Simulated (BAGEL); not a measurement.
**BH2S2F (SMILES FB(S)S) at HF/6-311+G(d,p) (density fitting with qzvpp-jkfit)**

Aim: the energy change on altering one bond length of BH2S2F at HF/6-311+G** (density fitting with qzvpp-jkfit), from 2 runs. 

The calculation is run with BAGEL 1.2.2.

2 further runs of the same task are left out: 2 set aside as unsound or not needed.

### Step 1. The molecule

The species is BH2S2F (6 atoms), meant as a singlet with charge 0. SMILES: `FB(S)S`. The coordinates come from a PBE0-D4/def2-TZVP relaxation. This is one conformer, not always the lowest.

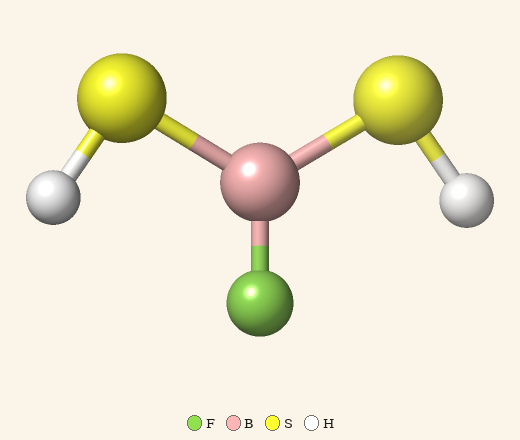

Viewed from a chosen angle; fluorine green, boron pink, sulfur yellow, hydrogen white.

### Step 2. The energy at HF/6-311+G(d,p) (density fitting with qzvpp-jkfit)

input.json reads:

```json
{ "bagel" : [

{
  "title" : "molecule",
  "basis" : "6-311+gss.json",
  "df_basis" : "qzvpp-jkfit",
  "angstrom" : true,
  "geometry" : [
    { "atom" : "F", "xyz" : [      -0.456900,      -0.765900,       1.012900 ] },
    { "atom" : "B", "xyz" : [      -0.001000,      -0.023800,       0.010100 ] },
    { "atom" : "S", "xyz" : [       1.755200,      -0.026800,      -0.408100 ] },
    { "atom" : "S", "xyz" : [      -1.127900,       1.003700,      -0.956200 ] },
    { "atom" : "H", "xyz" : [       2.093900,      -0.896800,       0.557800 ] },
    { "atom" : "H", "xyz" : [      -2.221100,       0.645500,      -0.262500 ] }
  ]
},

{ "title" : "hf" },

{ "title" : "print", "file" : "orbitals.molden", "orbitals" : true }

]}
```

The basis set 6-311+G** is read from a file made from the Basis Set Exchange's data (not shown).

Started as:

```console
BAGEL_NUM_THREADS=1 BAGEL input.json > input.out
```

Standard output:

```text
* using 1 threads per process

  ===============================================================
  ===============================================================

  *** Geometry ***

  { "atom" : "F", "xyz" : [     -0.863416,     -1.447341,      1.914104 ] },
  { "atom" : "B", "xyz" : [     -0.001890,     -0.044975,      0.019086 ] },
  { "atom" : "S", "xyz" : [      3.316847,     -0.050645,     -0.771197 ] },
  { "atom" : "S", "xyz" : [     -2.131422,      1.896718,     -1.806956 ] },
  { "atom" : "H", "xyz" : [      3.956898,     -1.694706,      1.054089 ] },
  { "atom" : "H", "xyz" : [     -4.197271,      1.219818,     -0.496053 ] },

  Number of auxiliary basis functions:      444

  Since a DF basis is specified, we compute 2- and 3-index integrals:
    o Being stored without compression. Storage requirement is 0.048 GB

  Number of basis functions:      116
  Number of electrons      :       48

    * METHOD: MOLECULE                             0.21

  *** RHF ***

  === Nuclear Repulsion ===
   187.0368817544

      * DIIS with orbital gradients will be used.

  === RHF iteration (6-311+gss.json) ===
      0       -920.31285260          0.02059015           0.09
      1       -920.44389907          0.01437127           0.09
      2       -920.51331337          0.00159617           0.09
      3       -920.51566020          0.00041533           0.08
      4       -920.51581773          0.00010113           0.08
      5       -920.51582984          0.00002379           0.08
      6       -920.51583044          0.00000966           0.09
      7       -920.51583052          0.00000170           0.07
      8       -920.51583052          0.00000046           0.07
      9       -920.51583052          0.00000017           0.07
     10       -920.51583052          0.00000007           0.08
     11       -920.51583052          0.00000002           0.08
     12       -920.51583052          0.00000001           0.09
    * SCF iteration converged.

    * Permanent dipole moment:
           (    0.131997,     0.215124,    -0.290658) a.u.

    * METHOD: HF                                   1.27

    * METHOD: PRINT                                0.02

  ===============================================================
```

Run time: 2.4 s. Hardware: 1 thread of Intel Xeon 6975P-C (Granite Rapids), shared host; peak memory 0.15 GiB.

### Step 3. The distorted shape at the same level

input.json reads:

```json
{ "bagel": [

{
  "title": "molecule",
  "basis": "6-311+gss.json",
  "df_basis": "qzvpp-jkfit",
  "angstrom": true,
  "geometry": [
    { "atom": "F", "xyz": [    0.106569,   -1.279667,    1.496066 ] },
    { "atom": "B", "xyz": [    0.562469,   -0.537567,    0.493266 ] },
    { "atom": "S", "xyz": [    2.318669,   -0.540567,    0.075066 ] },
    { "atom": "S", "xyz": [   -1.127900,    1.003700,   -0.956200 ] },
    { "atom": "H", "xyz": [    2.657369,   -1.410567,    1.040966 ] },
    { "atom": "H", "xyz": [   -2.221100,    0.645500,   -0.262500 ] }
  ]
},
{ "title": "hf" },
{ "title": "print", "file": "orbitals.molden", "orbitals": true }

]}
```

The basis set 6-311+G** is read from a file made from the Basis Set Exchange's data (not shown).

Started as:

```console
BAGEL_NUM_THREADS=1 BAGEL input.json > input.out
```

Standard output:

```text
* using 1 threads per process

  ===============================================================
  ===============================================================

  *** Geometry ***

  { "atom" : "F", "xyz" : [      0.201386,     -2.418220,      2.827155 ] },
  { "atom" : "B", "xyz" : [      1.062912,     -1.015854,      0.932138 ] },
  { "atom" : "S", "xyz" : [      4.381649,     -1.021524,      0.141854 ] },
  { "atom" : "S", "xyz" : [     -2.131422,      1.896718,     -1.806956 ] },
  { "atom" : "H", "xyz" : [      5.021700,     -2.665585,      1.967141 ] },
  { "atom" : "H", "xyz" : [     -4.197271,      1.219818,     -0.496053 ] },

  Number of auxiliary basis functions:      444

  Since a DF basis is specified, we compute 2- and 3-index integrals:
    o Being stored without compression. Storage requirement is 0.048 GB

  Number of basis functions:      116
  Number of electrons      :       48

    * METHOD: MOLECULE                             0.16

  *** RHF ***

  === Nuclear Repulsion ===
   162.2603763611

      * DIIS with orbital gradients will be used.

  === RHF iteration (6-311+gss.json) ===
      0       -920.14637346          0.02233292           0.10
      1       -920.29543885          0.01676147           0.10
      2       -920.40380812          0.00160500           0.08
      3       -920.40695347          0.00041858           0.07
      4       -920.40720874          0.00015606           0.07
      5       -920.40724783          0.00005767           0.09
      6       -920.40725410          0.00002906           0.08
      7       -920.40725551          0.00000645           0.09
      8       -920.40725561          0.00000193           0.07
      9       -920.40725562          0.00000060           0.07
     10       -920.40725562          0.00000022           0.07
     11       -920.40725562          0.00000007           0.07
     12       -920.40725562          0.00000003           0.07
     13       -920.40725562          0.00000001           0.07
     14       -920.40725562          0.00000001           0.07
    * SCF iteration converged.

    * Permanent dipole moment:
           (   -0.786914,     0.830902,    -0.811253) a.u.

    * METHOD: HF                                   1.35

    * METHOD: PRINT                                0.02

  ===============================================================
```

Wall time 2.6 s (1 thread of Intel Xeon 6975P-C (Granite Rapids), shared host); peak memory 0.15 GiB.

### Step 4. Summary of results

At HF/6-311+G** (density fitting with qzvpp-jkfit):

| quantity | value |
| --- | --- |
| first shape: total energy | -920.51583 Eh |
| first shape: dipole moment | 0.98 D |
| first shape: HOMO energy | -10.43 eV |
| first shape: LUMO energy | 1.25 eV |
| first shape: HOMO–LUMO gap | 11.68 eV |
| distorted shape: total energy | -920.40726 Eh |
| distorted shape: dipole moment | 3.57 D |
| distorted shape: HOMO energy | -9.77 eV |
| distorted shape: LUMO energy | 0.49 eV |
| distorted shape: HOMO–LUMO gap | 10.25 eV |
| energy change with the B2–S4 bond stretched from 1.805 to 2.708 Å | 2.954 eV |

What this shows: With the B2–S4 bond stretched from 1.805 to 2.708 Å the energy rises by 2.95 eV (68 kcal/mol). The first shape isn't relaxed at this level, so the change isn't measured from a minimum.
